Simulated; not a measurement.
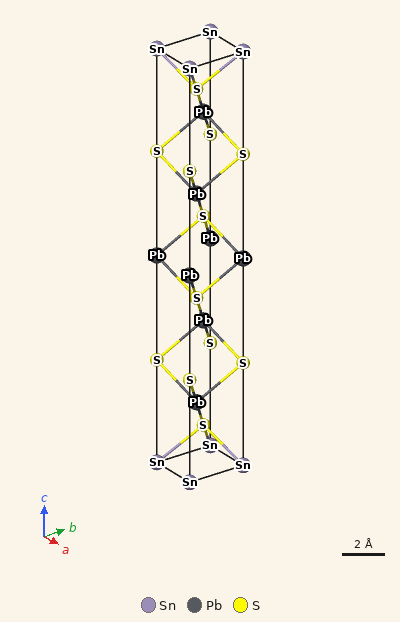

**Figure 1.** The structure (ball-and-stick view of the cell of the calculation, seen slightly off an axis). An atom can appear more than once, as a periodic image. Near neighbours in the periodic cell (some may lie outside the picture): Sn has 6 S at 2.94 Å; Pb has 6 S at 3.00 to 3.01 Å; S has 3 Pb at 3.01 Å and 3 Sn at 2.94 Å; S has 6 Pb at 3.00 Å.

**Run report: SnPb₅S₆, single-point calculation**

- system: SnPb₅S₆ (P-3m1, 12 atoms in the cell)
- method: DFT PBE, scalar-relativistic, plane waves, PAW, no spin polarisation

The structure was made by a generator, so it may or may not be a known phase.

### Input file
```yaml
crystal:
  lattice:
    - [4.2306368829, 2.89e-08, 0.0]
    - [-2.1153184665, 3.6638390004, 0.0]
    - [0.0, 0.0, 20.7312934]
  atoms:
    - { symbol: Sn, position: [0.0, 0.0, 0.0] }
    - { symbol: Pb, position: [0.3333333333, 0.6666666667, 0.836145] }
    - { symbol: Pb, position: [0.6666666667, 0.3333333333, 0.668059] }
    - { symbol: Pb, position: [0.0, 0.0, 0.5] }
    - { symbol: Pb, position: [0.3333333333, 0.6666666667, 0.331941] }
    - { symbol: Pb, position: [0.6666666667, 0.3333333333, 0.163855] }
    - { symbol: S, position: [0.6666666667, 0.3333333333, 0.920763] }
    - { symbol: S, position: [0.0, 0.0, 0.752174] }
    - { symbol: S, position: [0.3333333333, 0.6666666667, 0.584041] }
    - { symbol: S, position: [0.6666666667, 0.3333333333, 0.415959] }
    - { symbol: S, position: [0.0, 0.0, 0.247826] }
    - { symbol: S, position: [0.3333333333, 0.6666666667, 0.079237] }
basis:
  ecutwfc: 420
kpoints:
  mp_grid: { grid: [6, 6, 1] }
hamiltonian:
  xc: pbe
scf:
  occupations: { method: gaussian, width: 0.2 }
  lower_state_search: "off"
output:
  forces: true
  stress: true
  eigenvalues: true
```

Run as:
```bash
dft run input.yaml --threads 4 --pin off --max-ram 8192MiB --backend cpu --events-out ev --progress --plain --runs-dir out
```

### Log
```
Engine: dft, x86_64-unknown-linux-gnu
Pseudopotentials: kind: paw
Pseudopotential: Sn, paw, valence charge 14, recommended cutoff 420 eV (normal), Sn.paw
Pseudopotential: Pb, paw, valence charge 14, recommended cutoff 420 eV (normal), Pb.paw
Pseudopotential: S, paw, valence charge 6, recommended cutoff 420 eV (normal), S.paw
Functional definition: PBE
  parameter kappa = 0.804
  parameter beta = 0.06672455060314922
  exchange = pbe_x(kappa = kappa, mu = beta*pi^2/3)
  correlation = pbe_c(beta = beta)
Crystal: 12 atoms, lattice volume = 321.343 Å³
Basis set: ecut = 420 eV, 6231 PW (Γ), exchange–correlation on 60×60×288 points (8 copies of the dense FFT grid, shifted against one another)
Bands: 72, of which v1, the nominal top of the filled ones, is band 60 counted from 1 (59 counted from 0)
Symmetry: 12 space group operations
Space group: P-3m1 (ITA 164), of the structure as read, at distance tolerance 6.8e-5 Å
k-points: 7 of 36
Non-local potential: Sn, projectors of the file, l = 0: 2, l = 1: 2, l = 2: 2, l = 3: 2
Non-local potential: Pb, projectors of the file, l = 0: 2, l = 1: 2, l = 2: 2, l = 3: 2
Non-local potential: S, projectors of the file, l = 0: 2, l = 1: 2, l = 2: 2
PAW form: soft (Blöchl's): semilocal exchange-correlation on the pseudo side does not see the compensation charge
PAW one-centre angular grid: Sn, 590 points (default); XC on 64 Gauss nodes
PAW one-centre angular grid: Pb, 590 points (default); XC on 64 Gauss nodes
PAW one-centre angular grid: S, 110 points (default); XC on 64 Gauss nodes
Initial density: superposition of atomic densities (neutral atoms: chi_scale 0, normalization atom), corrected by the library's trained network
Initial wavefunctions: pseudopotential atomic-orbital guess
Functional: x = pbe(κ = 0.804, μ = 0.2195149727645171), c = pbe(β = 0.06672455060314922)
SCF iter   1: F=—  HF=-70974.933050 eV  |F-HF|=—  |Δ(HF+E_count)|=         —  Δρ=9.29e-4  dr2=8.02e-3  ethr=1.77e-3  ⟨swp⟩=7.0  Hψ=2081  notcnv=0
preconditioner: auto → Resta (q_TF=auto, 2.315 Å⁻¹)  ε∞=3.5  [insulator: Δε(μ)=0.306 eV  Ē_g=14.253 eV  σ=0.200 eV  W_gap=0.72  n_scr=80 (ndim 8)  ℏωp=22.7 eV  f_vac=0.001  D(μ)=0.68/eV (n_scr^D=4)  ε∞_Penn≈3.5]
SCF iter   2: F=—  HF=-70974.930190 eV  |F-HF|=—  |Δ(HF+E_count)|=   2.86e-3  Δρ=5.48e-4  dr2=1.42e-3  ethr=6.69e-6  ⟨swp⟩=2.0  Hψ=1001  notcnv=0
SCF iter   3: F=—  HF=-70974.930209 eV  |F-HF|=—  |Δ(HF+E_count)|=   1.91e-5  Δρ=1.77e-4  dr2=1.56e-4  ethr=1.19e-6  ⟨swp⟩=2.0  Hψ=612  notcnv=0
automatic band count: iteration 3 solves 70 bands in place of 72: the levels show a gap, and the empty bands left out lie too high to hold charge; the band table lists the bands solved (type scf.n_extra_bands for more)
SCF iter   4: F=—  HF=-70974.930226 eV  |F-HF|=—  |Δ(HF+E_count)|=   1.76e-5  Δρ=5.00e-5  dr2=8.10e-6  ethr=1.30e-7  ⟨swp⟩=2.0  Hψ=609  notcnv=0
SCF iter   5: F=—  HF=-70974.929823 eV  |F-HF|=—  |Δ(HF+E_count)|=   4.04e-4  Δρ=1.30e-5  dr2=1.92e-6  ethr=6.75e-9  ⟨swp⟩=2.0  Hψ=893  notcnv=0
SCF iter   6: F=-70974.929824 eV  HF=-70974.929823 eV  |F-HF|=1.21e-7  |Δ(HF+E_count)|=   5.74e-7  Δρ=4.30e-6  dr2=9.16e-8  ethr=8.33e-11  ⟨swp⟩=9.3  Hψ=2380  notcnv=0
SCF 1 converged in 6 iterations: F = -70974.929824 eV  dr2 = 9.16e-8
  greatest PAW one-centre occupation: 0.992 electrons in one spin orbital (limit 2), on the Sn atom at site 0 (counted from 0), in its partial waves of l = 2
```

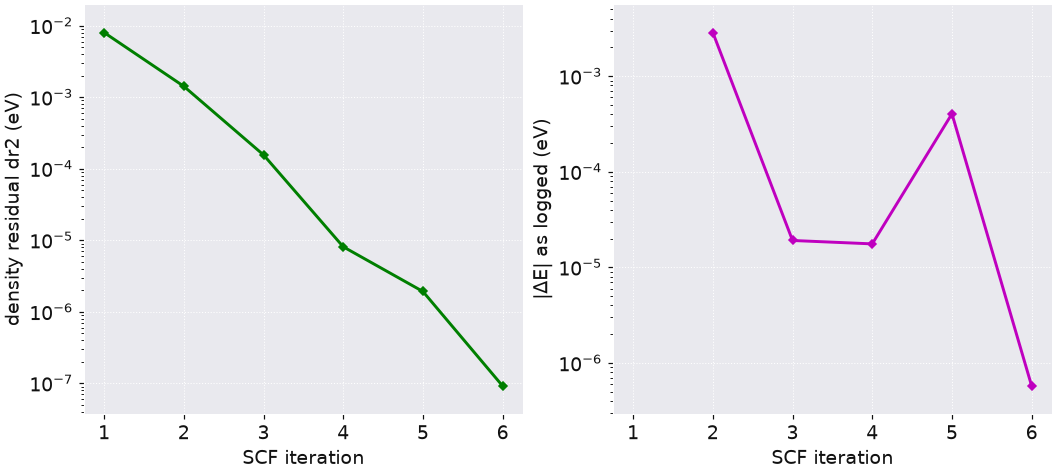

**Figure 2.** Convergence of the self-consistent field: density residual dr2 and size of the energy change against the SCF iteration. The residual falls at every step.

```
SCF converged after 6 iterations
Free energy (F): -70974.929824 eV
Harris-Foulkes:  -70974.929823 eV  (|F-HF|=1.21e-7)
Internal energy: -70974.916003 eV  (E = F + TS)
E sigma→0 (E₀):  -70974.922914 eV
Entropy (-TS):   -0.013820 eV (-1.152 meV/atom)
Fermi energy:    8.149174 eV
--- Per-component energies (eV) ---
  E_band       = -431.654140
  E_kinetic    = 2253.218825
  E_local      = -7344.183755  (includes V_loc(G=0)·N_el)
  E_nonlocal   = 1887.796355
  E_hartree    = 3042.108883
  E_xc         = -2070.828663
  E_vxc        = -1283.289895  (∫ρ·V_xc dr)
  E_paw        = -59748.747423  (= ΣΔE_a)
  E_vpaw       = -2029.404896  (= ΣTr[D̂ρ^β])
  E_aug_tail   = 0.000252  (compensation charges beyond the density's cutoff)
  E_ewald      = -8994.280478
  E_smearing   = -0.013820  (= −TS)
  E_closure    = 0.000000  (closes the sum)
  Σ components = -70974.929824   (vs F -70974.929824, Δ=0.00e0)
--- Forces (eV/Å), atoms counted from 1 ---
  atom   1  Sn    -0.00000000     0.00000000     0.00000000
  atom   2  Pb    -0.00000000     0.00000000    -0.00314337
  atom   3  Pb    -0.00000000    -0.00000000    -0.00837411
  atom   4  Pb    -0.00000000    -0.00000000     0.00000000
  atom   5  Pb     0.00000000     0.00000000     0.00837411
  atom   6  Pb     0.00000000    -0.00000000     0.00314337
  atom   7  S      0.00000000     0.00000000     0.00402107
  atom   8  S     -0.00000000    -0.00000000     0.00968908
  atom   9  S      0.00000000     0.00000000     0.00563176
  atom  10  S     -0.00000000    -0.00000000    -0.00563176
  atom  11  S      0.00000000     0.00000000    -0.00968908
  atom  12  S      0.00000000    -0.00000000    -0.00402107
  max |Σ_I F_I| component: 4.48e-18 eV/Å
--- Stress (GPa, compression-positive) ---
       -0.035984       0.000000      -0.000000
        0.000000      -0.035984      -0.000000
       -0.000000      -0.000000      -0.023448
  P = ⅓ Tr σ = -0.0318 GPa (-0.318 kbar)
--- Band table (eV; the first three rows and the last of 7) ---
  k-point 0: bands = ["-13.4597", "-13.4510", "-13.4510", "-13.4486", "-13.4486", "-8.9232", "-8.9232", "-8.9221", "-8.9221", "-8.9149", "-8.9149", "-8.9136", "-8.9134", "-8.9103", "-8.9103", "-8.9070", "-8.9070", "-8.9059", "-8.9051", "-8.9015", "-8.8948", "-8.8948", "-8.8935", "-8.8935", "-8.8860", "-8.8860", "-8.8773", "-8.8773", "-8.8669", "-8.8669", "-5.4245", "-5.2124", "-5.2018", "-4.6739", "-4.6544", "-4.2931", "-0.7081", "-0.1501", "0.1437", "1.0924", "1.4254", "2.3204", "5.8169", "5.8169", "5.8472", "5.8908", "5.8908", "5.9240", "5.9240", "6.0419", "6.0419", "6.1123", "6.1123", "6.2187", "6.2187", "6.3660", "6.3751", "7.1938", "7.2679", "7.9770", "8.3007", "9.3147", "9.5056", "9.8414", "9.8414", "10.3934", "10.3934", "10.4870", "10.4870", "11.2073"]
  k-point 1: bands = ["-13.4582", "-13.4528", "-13.4503", "-13.4492", "-13.4471", "-8.9408", "-8.9370", "-8.9262", "-8.9169", "-8.9137", "-8.9127", "-8.9118", "-8.9111", "-8.9075", "-8.9064", "-8.9055", "-8.9045", "-8.9022", "-8.9007", "-8.8996", "-8.8985", "-8.8984", "-8.8926", "-8.8909", "-8.8866", "-8.8858", "-8.8805", "-8.8762", "-8.8757", "-8.8655", "-5.2299", "-5.0252", "-5.0138", "-4.5211", "-4.4935", "-4.1698", "-0.5058", "-0.0918", "0.1838", "0.7809", "1.0540", "1.8337", "4.7779", "4.9167", "5.3622", "5.3690", "5.3800", "5.4652", "5.4882", "5.7695", "5.8016", "5.8448", "6.1572", "6.2359", "6.3956", "6.4994", "6.7510", "6.8457", "7.0105", "7.4948", "9.0823", "9.4813", "9.9139", "9.9843", "10.1700", "10.2348", "10.5161", "10.9439", "11.0842", "11.3877"]
  k-point 2: bands = ["-13.4612", "-13.4558", "-13.4503", "-13.4483", "-13.4394", "-8.9882", "-8.9765", "-8.9559", "-8.9362", "-8.9241", "-8.9215", "-8.9195", "-8.9126", "-8.9104", "-8.9083", "-8.9051", "-8.8989", "-8.8973", "-8.8885", "-8.8871", "-8.8852", "-8.8826", "-8.8799", "-8.8768", "-8.8756", "-8.8739", "-8.8718", "-8.8711", "-8.8657", "-8.8619", "-4.7226", "-4.5823", "-4.5192", "-4.2166", "-4.1365", "-3.9518", "-0.3077", "-0.1856", "0.0124", "0.2412", "0.4510", "1.3093", "3.4642", "3.9114", "4.2946", "4.8162", "4.9848", "5.0061", "5.0295", "5.2120", "5.3769", "5.6354", "5.7082", "5.7426", "5.7994", "5.9022", "6.2109", "6.8305", "7.0611", "7.4708", "9.1030", "9.5031", "9.5606", "10.1595", "10.4584", "10.7727", "10.9474", "11.0472", "11.1424", "11.3504"]
  k-point 6: bands = ["-13.4573", "-13.4573", "-13.4507", "-13.4439", "-13.4439", "-8.9704", "-8.9698", "-8.9645", "-8.9645", "-8.9388", "-8.9388", "-8.9020", "-8.9002", "-8.9002", "-8.8983", "-8.8974", "-8.8974", "-8.8955", "-8.8949", "-8.8921", "-8.8921", "-8.8903", "-8.8852", "-8.8852", "-8.8825", "-8.8735", "-8.8735", "-8.8637", "-8.8637", "-8.8615", "-4.0850", "-4.0850", "-3.9659", "-3.9657", "-3.9562", "-3.9562", "-0.2132", "-0.2132", "-0.1966", "-0.1966", "-0.1949", "0.9281", "3.6031", "3.6031", "3.6274", "4.0974", "4.1030", "4.1030", "4.3263", "4.3263", "4.4220", "5.4128", "5.4264", "5.4264", "5.9789", "5.9789", "6.2300", "6.8679", "6.8679", "7.1899", "9.7349", "9.7568", "9.7568", "10.5157", "10.5364", "10.5364", "11.2295", "11.2295", "11.2399", "11.9151"]
```

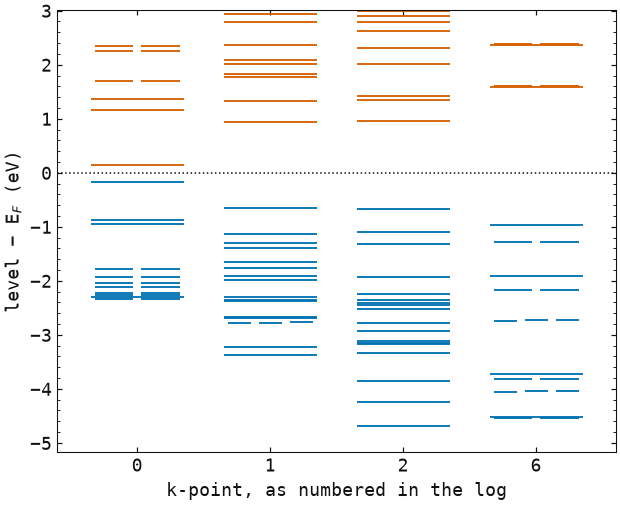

**Figure 3.** Kohn–Sham levels near the Fermi level (dotted) at the few k-points that the log prints; levels within 0.02 eV of each other stand side by side. Among these points the highest filled and lowest empty levels are 0.32 eV apart; the gap on the full mesh, 0.30 eV, has an edge at a point that isn't printed.

### Key numbers

```json
{"quantity": "outcome", "value": "converged"}
{"quantity": "space group (tolerance 0.01 Å)", "value": "P-3m1 (164)"}
{"quantity": "electrons treated", "value": "120"}
{"quantity": "free energy", "value": "−70974.9298 eV"}
{"quantity": "Fermi energy", "value": "8.149 eV"}
{"quantity": "gap on the k-point mesh", "value": "0.30 eV"}
{"quantity": "pressure", "value": "−0.03 GPa"}
{"quantity": "largest force (length of the vector)", "value": "0.010 eV/Å"}
{"quantity": "hardware", "value": "4 threads of Intel Xeon @ 2.50GHz (Skylake/Cascade Lake), 128 GiB of memory available, shared host"}
{"quantity": "wall time", "value": "3.4 s (CPU time 12 s)"}
{"quantity": "peak memory", "value": "0.97 GiB"}
```

### Notes

Spin–orbit coupling is left out, which matters for Pb.
